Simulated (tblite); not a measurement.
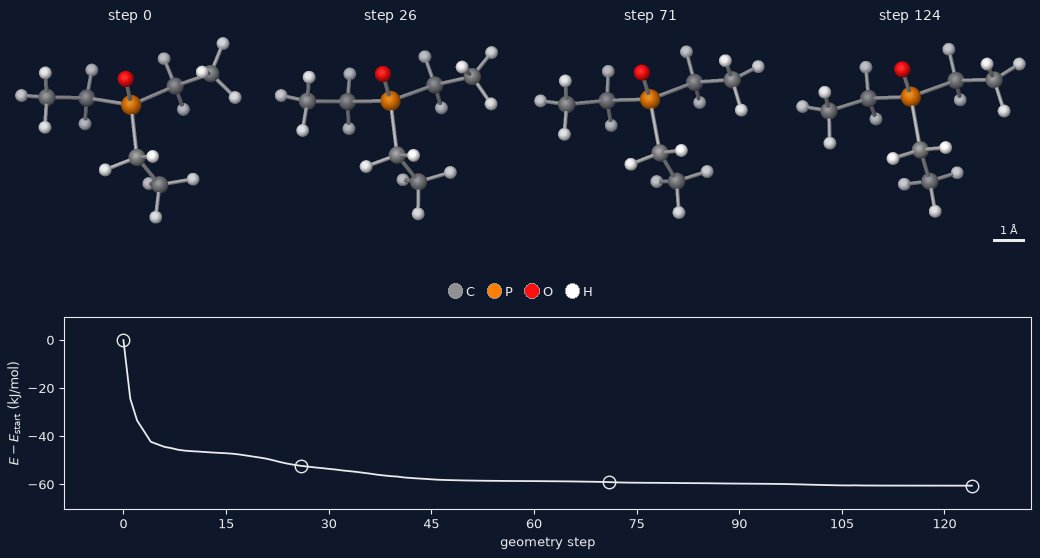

Frames of a relaxation of C$_{6}$H$_{15}$OP, marked on the history of the run. The picture is a ball-and-stick view, seen face on.

Theory: GFN2-xTB geometry optimisation, gas phase (tblite 0.8.0). 

Question: What happens along the run?

Answer: The largest moves after the best rigid fit, 0.86 Å, are those of H atoms. Largest moves by element: H 0.86 Å, C 0.47 Å, O 0.33 Å, P 0.29 Å. Near-neighbour distances that change, for instance: C–P 1.799 → 1.847 Å, C–H 1.128 → 1.088 Å, O–P 1.504 → 1.469 Å, C–C 1.488 → 1.518 Å. Bond angles that change, for instance: C–P–C 112.8° → 107.4°, C–P–O 107.9° → 113.1°, C–C–H 114.0° → 109.3°. Groups turn about C–C by about 35°, C–P by about 25°, C–P by about 20°. Over 124 geometry steps the energy falls by 60.5 kJ/mol. From step 0 to 26: an H atom moves most (0.41 Å), energy −52.3 kJ/mol. From step 26 to 71: an H atom moves most (0.51 Å), energy −6.74 kJ/mol. From step 71 to 124: an H atom moves most (0.48 Å), energy −1.48 kJ/mol.

```json
{"step": "0", "E − E(0), kJ/mol": "0.00"}
{"step": "1", "E − E(0), kJ/mol": "-24.36"}
{"step": "2", "E − E(0), kJ/mol": "-33.44"}
{"step": "3", "E − E(0), kJ/mol": "-37.83"}
{"step": "4", "E − E(0), kJ/mol": "-42.27"}
{"step": "5", "E − E(0), kJ/mol": "-43.33"}
{"step": "6", "E − E(0), kJ/mol": "-44.37"}
{"step": "7", "E − E(0), kJ/mol": "-44.90"}
{"step": "8", "E − E(0), kJ/mol": "-45.58"}
{"step": "9", "E − E(0), kJ/mol": "-45.96"}
{"step": "10", "E − E(0), kJ/mol": "-46.18"}
{"step": "16", "E − E(0), kJ/mol": "-47.24"}
{"step": "22", "E − E(0), kJ/mol": "-50.03"}
{"step": "28", "E − E(0), kJ/mol": "-52.93"}
{"step": "34", "E − E(0), kJ/mol": "-54.76"}
{"step": "40", "E − E(0), kJ/mol": "-56.71"}
{"step": "46", "E − E(0), kJ/mol": "-58.04"}
{"step": "52", "E − E(0), kJ/mol": "-58.43"}
{"step": "58", "E − E(0), kJ/mol": "-58.58"}
{"step": "64", "E − E(0), kJ/mol": "-58.70"}
{"step": "70", "E − E(0), kJ/mol": "-58.95"}
{"step": "76", "E − E(0), kJ/mol": "-59.30"}
{"step": "82", "E − E(0), kJ/mol": "-59.43"}
{"step": "88", "E − E(0), kJ/mol": "-59.59"}
{"step": "94", "E − E(0), kJ/mol": "-59.73"}
{"step": "100", "E − E(0), kJ/mol": "-60.06"}
{"step": "106", "E − E(0), kJ/mol": "-60.40"}
{"step": "112", "E − E(0), kJ/mol": "-60.47"}
{"step": "118", "E − E(0), kJ/mol": "-60.48"}
{"step": "124", "E − E(0), kJ/mol": "-60.50"}
```
